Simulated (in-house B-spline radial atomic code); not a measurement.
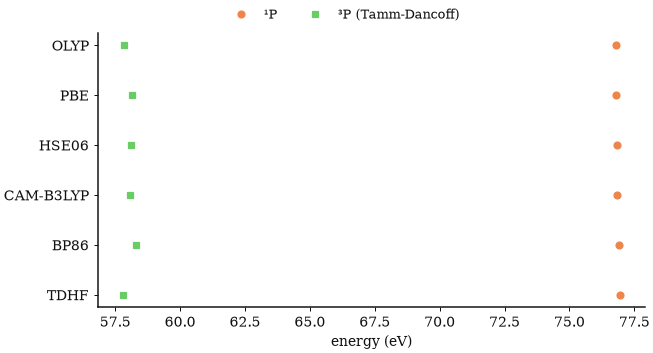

The closed-shell system Ag¹¹⁺, [Ar] 3d10 4s2 4p6. All runs are linear response, scalar-relativistic (spin-free X2C), without spin-orbit coupling, computed with an in-house B-spline radial code. The plot shows the lowest ¹P (full response) and ³P (Tamm-Dancoff) excitations, 4p→4d, by BP86, CAM-B3LYP, HSE06, OLYP, PBE and TDHF.

How do the methods compare?

Answer. The ¹P energy runs from 76.8 eV (OLYP) to 77.0 eV (TDHF), the ³P energy from 57.8 eV (TDHF) to 58.3 eV (BP86). The gap between the two (full singlet less Tamm-Dancoff triplet) is smallest for BP86 (18.6 eV) and largest for TDHF (19.2 eV).

Cost: 6 timed runs behind this took 1.1 to 1.9 s of wall time each (median 1.2 s), on one thread of Intel Xeon Platinum 8559C (Emerald Rapids). The hosts were shared with other jobs.
